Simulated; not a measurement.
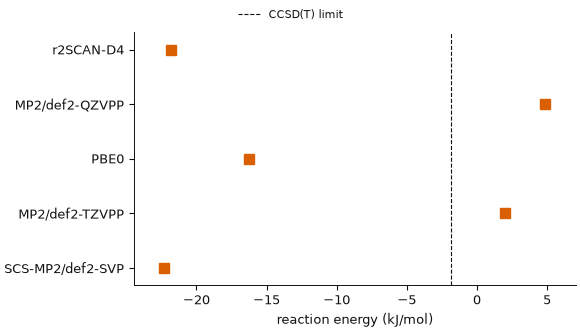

Electronic reaction energy of C₄H₁₀O (COC(C)C) + HF (F) → C₃H₇FO (COC(C)F) + CH₄ (C) (SMILES in brackets) at several levels (functionals in def2-TZVPP unless a basis is named), isolated molecules at PBE0-D4 triple-zeta geometries, minima by their frequencies, no zero-point or thermal terms. The line is frozen-core CCSD(T) at the basis limit (MP2 extrapolated from triple and quadruple zeta, plus CCSD(T) less MP2 in a smaller set). No dispersion term is added to PBE0. The distance of MP2/def2-QZVPP, MP2/def2-TZVPP and SCS-MP2/def2-SVP to the limit includes basis error. The limit lies 4.6 kJ/mol from CCSD(T)/def2-TZVPP, so the line itself is uncertain by a part of that.

**What range do the values span, the line included?**

From −22.3 kJ/mol (SCS-MP2/def2-SVP) to 4.9 kJ/mol (MP2/def2-QZVPP).

**Give the values.**

```
           level  kJ/mol  less CCSD(T) limit
       r2SCAN-D4   −21.8               −19.9
  MP2/def2-QZVPP     4.9                 6.8
            PBE0   −16.2               −14.4
  MP2/def2-TZVPP     2.0                 3.9
SCS-MP2/def2-SVP   −22.3               −20.4
   CCSD(T) limit    −1.9                 0.0
```

Caveats: one conformer of each flexible molecule.
